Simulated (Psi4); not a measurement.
# C2HF3 (trifluoroethylene): M06-2X/def2-SVPD

Aim: the vertical ionisation energy of C2HF3 (trifluoroethylene) at M06-2X/def2-SVPD, from 2 runs. 

The calculation is run with Psi4 1.11.

## (1) The molecule

The species is C2HF3 (6 atoms), meant as a singlet with charge 0. SMILES: `FC=C(F)F`. Geometry: relaxed at PBE0-D4/def2-TZVP.

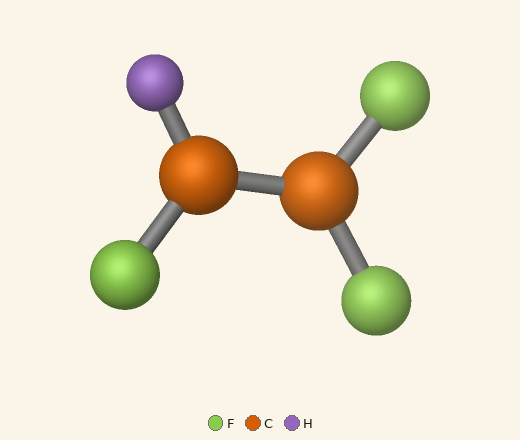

The structure, seen from a chosen angle (fluorine green, carbon orange, hydrogen purple).

## (2) Energy and gradient at M06-2X/def2-SVPD

The input, calc.py:

```python
import psi4

psi4.set_memory(1600000000)
psi4.set_num_threads(1)
psi4.set_output_file('output.dat', False)

mol = psi4.geometry("""
F     -0.886000    -0.775600     1.311900
C     -0.353300     0.181600     0.553600
C      0.342700    -0.121300    -0.526600
F      0.577800    -1.334100    -0.955300
F      0.885500     0.787000    -1.303100
H     -0.524600     1.198400     0.873400
symmetry c1
""")

options = {'basis': 'def2-SVPD', 'puream': True, 'e_convergence': 1e-09, 'd_convergence': 1e-08, 'scf_type': 'pk', 'dft_radial_points': 99, 'dft_spherical_points': 590}
psi4.set_options(options)

result, w = psi4.gradient("m06-2x", return_wfn=True)
psi4.oeprop(w, "MAYER_INDICES", "WIBERG_LOWDIN_INDICES", "QUADRUPOLE")
print('gradient / Eh bohr^-1')
print(result.np.round(6))
print(f'energy = {w.energy():.10f} Eh')
for k, v in sorted(psi4.core.scalar_variables().items()):
    print(f'{k:45s} {v:18.10f}')
```

Launch:

```bash
$ python calc.py
```

output.dat:

```text
[...]
  Running in c1 symmetry.
[...]
  Nuclear repulsion =  173.973934715587177
[...]
  Multiplicity = 1
[...]
  Nalpha       = 20
  Nbeta        = 20
[...]
    Number of basis functions: 117
[...]
   @RKS iter   1:  -375.82664963258281   -1.84919e-01   3.43736e-03 ADIIS/DIIS
[...]
   @RKS iter  11:  -375.89217132217510   -1.13118e-11   6.89917e-09 DIIS
[...]
    Orbital Energies [Eh]
    ---------------------
    Doubly Occupied:
       1A    -25.318486     2A    -25.318135     3A    -25.292940
       4A    -10.745881     5A    -10.660315     6A     -1.442391
       7A     -1.380097     8A     -1.371923     9A     -0.899381
      10A     -0.760839    11A     -0.704022    12A     -0.685346
      13A     -0.653477    14A     -0.619095    15A     -0.582356
      16A     -0.573207    17A     -0.571064    18A     -0.549057
      19A     -0.493425    20A     -0.334461
[...]
  @RKS Final Energy:  -375.89217132217510
   => Energetics <=
    Nuclear Repulsion Energy =            173.9739347155871769
    One-Electron Energy =                -865.0157817878991864
    Two-Electron Energy =                 335.5196576989618507
    DFT Exchange-Correlation Energy =     -20.3699819488248863
    Empirical Dispersion Energy =           0.0000000000000000
    VV10 Nonlocal Energy =                  0.0000000000000000
    Total Energy =                       -375.8921713221751020
[...]
  -Total Gradient:
     Atom            X                  Y                   Z
    ------   -----------------  -----------------  -----------------
       1       -0.000401368579     0.000868376575     0.000660444414
       2        0.003415187337     0.002259062631    -0.005065125633
       3       -0.002931350775     0.001207912445     0.004532153369
       4       -0.000024253951     0.000833106869     0.000084517627
       5       -0.000477252678    -0.000452508475     0.000708127431
       6        0.000393367947    -0.004650519602    -0.000877205631
[...]
 Multipole Moments:
 ------------------------------------------------------------------------------------
     Multipole            Electronic (a.u.)      Nuclear  (a.u.)        Total (a.u.)
 ------------------------------------------------------------------------------------
 L = 1.  Multiply by 2.5417464519 to convert [e a0] to [Debye]
 Dipole X            :          0.7384618           -0.7984015           -0.0599397
 Dipole Y            :         -1.3201164            1.8358430            0.5157267
 Dipole Z            :         -1.2033620            1.3244476            0.1210856
 Magnitude           :                                                    0.5331308
 L = 2.  Multiply by 1.3450342976 to convert [e a0^2] to [Debye ang]
 Quadrupole XX       :        -85.3913474           65.4546122          -19.9367352
 Quadrupole XY       :        -20.4465997           19.4167383           -1.0298614
[...]
```

The script printed:

```text
gradient / Eh bohr^-1
[[-4.010e-04  8.680e-04  6.600e-04]
 [ 3.415e-03  2.259e-03 -5.065e-03]
 [-2.931e-03  1.208e-03  4.532e-03]
 [-2.400e-05  8.330e-04  8.500e-05]
 [-4.770e-04 -4.530e-04  7.080e-04]
 [ 3.930e-04 -4.651e-03 -8.770e-04]]
energy = -375.8921713222 Eh
CURRENT ENERGY                                   -375.8921713222
CURRENT REFERENCE ENERGY                         -375.8921713222
DD SOLVATION ENERGY                                 0.0000000000
DFT FUNCTIONAL TOTAL ENERGY                      -375.8921713222
DFT TOTAL ENERGY                                 -375.8921713222
DFT VV10 ENERGY                                     0.0000000000
DFT XC ENERGY                                     -20.3699819488
GRID ELECTRONS ALPHA                               19.9999999006
GRID ELECTRONS BETA                                19.9999999006
GRID ELECTRONS TOTAL                               39.9999998012
NUCLEAR REPULSION ENERGY                          173.9739347156
ONE-ELECTRON ENERGY                              -865.0157817879
PCM POLARIZATION ENERGY                             0.0000000000
PE ENERGY                                           0.0000000000
SCF ITERATION ENERGY                             -375.8921713222
SCF ITERATIONS                                     11.0000000000
SCF TOTAL ENERGY                                 -375.8921713222
TWO-ELECTRON ENERGY                               335.5196576990
XC GRID RADIAL POINTS                              99.0000000000
XC GRID SPHERICAL POINTS                          590.0000000000
XC GRID TOTAL POINTS                           337940.0000000000
```

Run time: 60 s. Hardware: 1 thread of Intel Xeon Platinum 8259CL at 2.50GHz (Skylake/Cascade Lake), shared host; peak memory 0.7 GiB.

## (3) The doublet cation, same level

The input, input.json:

```json
{
  "schema_name": "qcschema_input",
  "schema_version": 1,
  "molecule": {
    "schema_name": "qcschema_molecule",
    "schema_version": 2,
    "symbols": ["F", "C", "C", "F", "F", "H"],
    "geometry": [-1.67429735, -1.46567158, 2.4791317, -0.66764024, 0.34317426, 1.04615238, 0.64760914, -0.22922378, -0.99512978, 1.09188375, -2.52108362, -1.80525537, 1.67335248, 1.48721446, -2.46250211, -0.99135032, 2.26464779, 1.6504868],
    "molecular_charge": 1,
    "molecular_multiplicity": 2,
    "fix_symmetry": "c1"
  },
  "driver": "gradient",
  "model": {
    "method": "m06-2x",
    "basis": "def2-SVPD"
  },
  "keywords": {
    "reference": "uks",
    "puream": true,
    "e_convergence": 1e-09,
    "d_convergence": 1e-08,
    "scf_type": "pk",
    "dft_radial_points": 99,
    "dft_spherical_points": 590,
    "maxiter": 200,
    "scf_properties": ["WIBERG_LOWDIN_INDICES", "QUADRUPOLE", "MAYER_INDICES"]
  }
}
```

Launch:

```bash
$ psi4 --qcschema input.json -n 1 --memory 1600MB
```

stdout:

```text
[...]
  Running in c1 symmetry.
[...]
  Nuclear repulsion =  173.973934946271527
[...]
  Multiplicity = 2
[...]
  Nalpha       = 20
  Nbeta        = 19
[...]
    Number of basis functions: 117
[...]
   @UKS iter   1:  -375.44745446942028    1.94276e-01   3.12313e-03 ADIIS/DIIS
[...]
   @UKS iter  14:  -375.50153633617396   -1.71099e-11   8.43825e-09 DIIS
[...]
   @S^2 Observed:                7.529879375E-01
[...]
    Orbital Energies [Eh]
    ---------------------
    Alpha Occupied:
       1A    -25.613661     2A    -25.611151     3A    -25.601018
       4A    -11.096200     5A    -11.013182     6A     -1.731344
       7A     -1.674774     8A     -1.661713     9A     -1.241664
      10A     -1.045772    11A     -0.993043    12A     -0.982025
      13A     -0.951451    14A     -0.910053    15A     -0.882225
      16A     -0.856886    17A     -0.853162    18A     -0.824886
      19A     -0.790292    20A     -0.666449
    Alpha Virtual:
      21A     -0.270052    22A     -0.199366    23A     -0.162433
      24A     -0.121814    25A     -0.081486    26A     -0.072531
[...]
  @UKS Final Energy:  -375.50153633617396
   => Energetics <=
    Nuclear Repulsion Energy =            173.9739349462715268
    One-Electron Energy =                -853.2094512176760190
    Two-Electron Energy =                 323.8964732611659656
    DFT Exchange-Correlation Energy =     -20.1624933259353973
    Empirical Dispersion Energy =           0.0000000000000000
    VV10 Nonlocal Energy =                  0.0000000000000000
    Total Energy =                       -375.5015363361739560
[...]
 Multipole Moments:
 ------------------------------------------------------------------------------------
     Multipole            Electronic (a.u.)      Nuclear  (a.u.)        Total (a.u.)
 ------------------------------------------------------------------------------------
 L = 1.  Multiply by 2.5417464519 to convert [e a0] to [Debye]
 Dipole X            :          0.4986190           -0.7984015           -0.2997825
 Dipole Y            :         -0.8825805            1.8358430            0.9532625
 Dipole Z            :         -0.8119725            1.3244476            0.5124751
 Magnitude           :                                                    1.1230359
 L = 2.  Multiply by 1.3450342976 to convert [e a0^2] to [Debye ang]
 Quadrupole XX       :        -81.6811602           65.4546121          -16.2265481
 Quadrupole XY       :        -20.4014933           19.4167384           -0.9847549
[...]
  -Total Gradient:
     Atom            X                  Y                   Z
    ------   -----------------  -----------------  -----------------
       1       -0.029013767486    -0.041348114416     0.041915931257
       2        0.078650827696     0.021169840179    -0.118851943961
       3       -0.094283852090     0.047900697822     0.146698010676
       4        0.015172732538    -0.048187869936    -0.025934619482
       5        0.027851014479     0.031786759788    -0.040689868011
       6        0.001602707072    -0.011254574762    -0.003102681315
[...]
```

The result, in JSON:

```text
{
 "driver": "gradient",
 "model": {
  "method": "m06-2x",
  "basis": "def2-SVPD"
 },
 "success": true,
 "return_result": [-0.029013767486250855, -0.04134811441607711, 0.041915931256835015, 0.07865082769648529, 0.02116984017920317, -0.1188519439608915, -0.09428385209045163, 0.04790069782231471, 0.1466980106758159, 0.015172732538242702, -0.04818786993592855, -0.025934619481887758, 0.0278510144786763, 0.03178675978761228, -0.04068986801053638, 0.001602707072062462, -0.011254574762174424, -0.003102681315055804],
 "properties": {
  "calcinfo_nbasis": 117,
  "calcinfo_nmo": 117,
  "calcinfo_nalpha": 20,
  "calcinfo_nbeta": 19,
  "calcinfo_natom": 6,
  "nuclear_repulsion_energy": 173.97393494627153,
  "return_energy": -375.50153633617396,
  "return_gradient": [-0.029013767486250855, -0.04134811441607711, 0.041915931256835015, 0.07865082769648529, 0.02116984017920317, -0.1188519439608915, -0.09428385209045163, 0.04790069782231471, 0.1466980106758159, 0.015172732538242702, -0.04818786993592855, -0.025934619481887758, 0.0278510144786763, 0.03178675978761228, -0.04068986801053638, 0.001602707072062462, -0.011254574762174424, -0.003102681315055804],
  "scf_one_electron_energy": -853.209451217676,
  "scf_two_electron_energy": 323.89647326116597,
  "scf_xc_energy": -20.162493325935397,
  "scf_dipole_moment": [-0.2997825181212445, 0.953262494320127, 0.5124751169430366],
  "scf_total_energy": -375.50153633617396,
  "scf_total_gradient": [-0.029013767486250855, -0.04134811441607711, 0.041915931256835015, 0.07865082769648529, 0.02116984017920317, -0.1188519439608915, -0.09428385209045163, 0.04790069782231471, 0.1466980106758159, 0.015172732538242702, -0.04818786993592855, -0.025934619481887758, 0.0278510144786763, 0.03178675978761228, -0.04068986801053638, 0.001602707072062462, -0.011254574762174424, -0.003102681315055804],
  "scf_iterations": 14
 }
}
```

Run time: 1.7 min. Hardware: 1 thread of Intel Xeon Platinum 8259CL at 2.50GHz (Skylake/Cascade Lake), shared host; peak memory 0.69 GiB.

## (4) Outcome

At M06-2X/def2-SVPD:

| quantity | value |
| --- | --- |
| singlet C2HF3: total energy | -375.89217 Eh |
| singlet C2HF3: dipole moment | 1.36 D |
| singlet C2HF3: HOMO energy | -9.10 eV |
| singlet C2HF3: LUMO energy | 0.68 eV |
| singlet C2HF3: HOMO–LUMO gap | 9.78 eV |
| singlet C2HF3: largest force on an atom | 0.335 eV/Å |
| doublet cation: total energy | -375.50154 Eh |
| doublet cation: HOMO energy (highest over α and β) | -18.13 eV |
| doublet cation: LUMO energy (lowest over α and β) | -12.06 eV |
| doublet cation: ⟨S²⟩ | 0.753 |
| doublet cation: largest force on an atom | 9.299 eV/Å |
| vertical ionisation energy (to the doublet cation) | 10.630 eV |

Removing an electron at fixed nuclei costs 10.63 eV (245 kcal/mol). The largest force (singlet C2HF3) is 0.33 eV/Å: the shape isn't a stationary point for this species at this level. −ε(HOMO) before ionisation, 9.10 eV, is 1.53 eV below this ionisation energy.
